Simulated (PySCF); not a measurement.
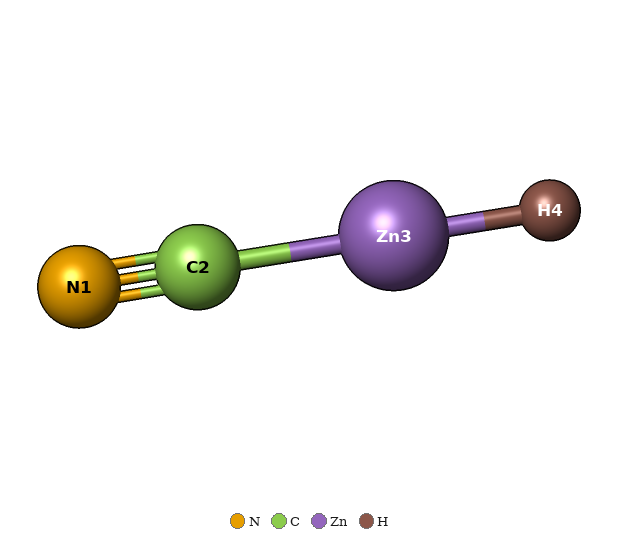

Atoms carry their numbers in the input. Computed geometry: PBE0-D3(BJ)/def2-SVP optimisation. No frequency run is at hand to confirm it as a minimum.

List the bonds and their lengths.

```json
{"bond": "N1–C2", "length (Å)": "1.162"}
{"bond": "C2–Zn3", "length (Å)": "1.919"}
{"bond": "Zn3–H4", "length (Å)": "1.529"}
```

Time and hardware: the PBE0-D3(BJ)/def2-SVP geometry optimisation behind this (4 atoms in its input) took 11 s on one thread of Arm Neoverse V1, with a peak memory of 0.3 GiB. The host was shared with other jobs, which can slow a run.
